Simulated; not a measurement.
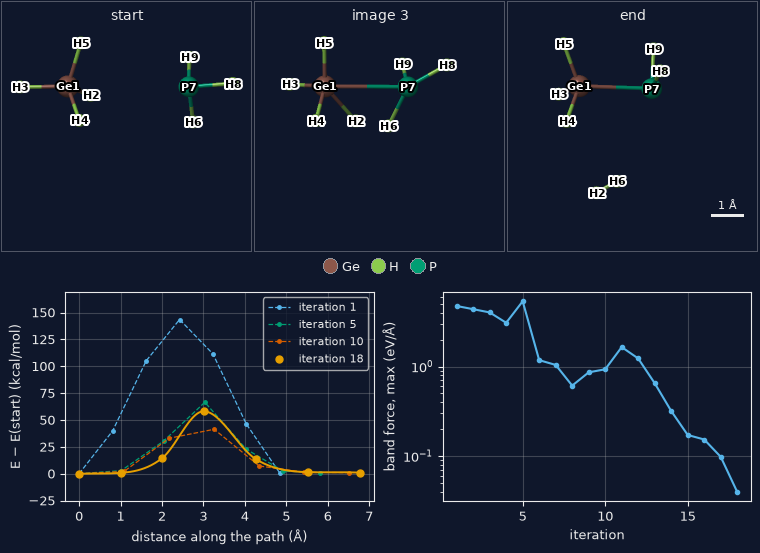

A search for the minimum-energy path of GePH$_{7}$, made up of GeH$_{4}$ and PH3 by the nudged elastic band. Images are numbered from 0 (start) to 6 (end). The plot follows the band through its iterations. The picture is a ball-and-stick view, seen face on.

The calculation used RKS PBE0-D4/def2-SVP. Settings: 5 movable images; climbing image.

Question: Judge this run.

Answer: The run is converged, with reservations. The band converged in 18 iterations. The largest component of the band force went from 4.7 to 0.04 eV/Å. The climbing image converged on the top of the path. The largest force component is 0.23 eV/Å at the start and 0.52 eV/Å at the end; unless such forces sit on atoms held in place, that end is no minimum, and the barrier measured from it can be far off. The first iteration put the highest image at 143.5 kcal/mol. The highest point, image 3, lies 58.1 kcal/mol above the start and 57.1 kcal/mol above the end; the end is at +1.0 kcal/mol relative to the start.

Limits of the set-up: the start holds two separate molecules, 3.3 Å apart at their closest, whose relative position is a soft coordinate.

The run took 3.1 min on 2 threads of Arm Neoverse V1, on a shared host.
